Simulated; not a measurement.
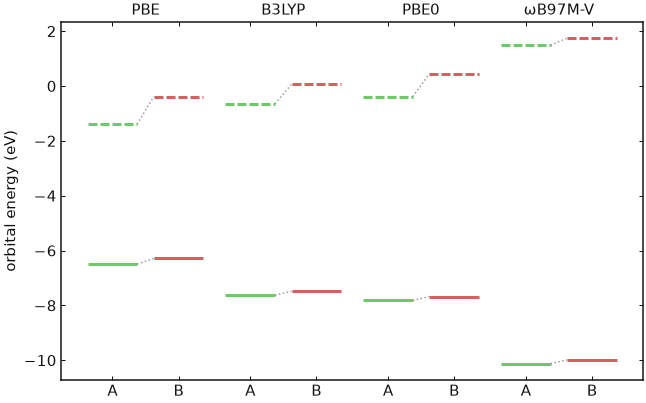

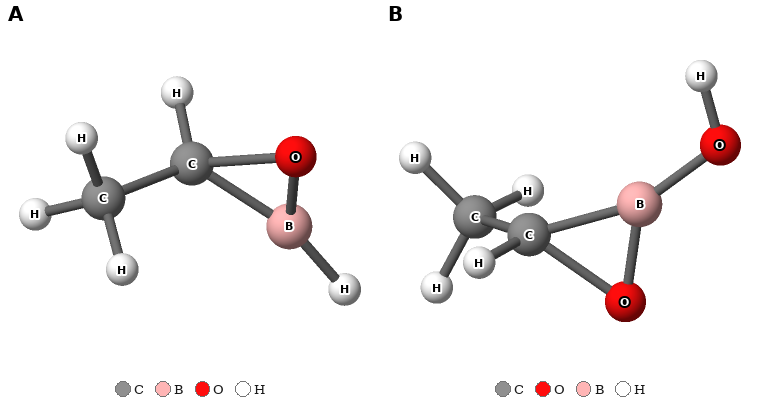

One change: A, C₂H₅BO (SMILES C[C@@H]1BO1), becomes B, C₂H₅BO₂ (SMILES C[C@H]1OB1O). H on B is replaced by OH. HOMO (solid) and LUMO (dashed) computed in def2-TZVPP at PBE0-D4/def2-TZVP geometries, both minima by their frequencies, gas phase. Empty levels above zero depend strongly on the basis.

**What does the change do to HOMO and LUMO?**

PBE: the HOMO rises by 0.21 eV, the LUMO rises by 1.00 eV, and the separation goes from 5.10 to 5.90 eV. B3LYP: the HOMO rises by 0.14 eV, the LUMO rises by 0.71 eV, and the separation goes from 6.98 to 7.55 eV. PBE0: the HOMO rises by 0.14 eV, the LUMO rises by 0.83 eV, and the separation goes from 7.43 to 8.12 eV. ωB97M-V: the HOMO rises by 0.14 eV, the LUMO rises by 0.27 eV, and the separation goes from 11.61 to 11.74 eV.

**Do the functionals agree on the effect?**

They agree on the direction for both levels; the HOMO shift lies between 0.14 and 0.21 eV and the LUMO shift between 0.27 and 1.00 eV, while the separations themselves differ by up to 6.5 eV between functionals.
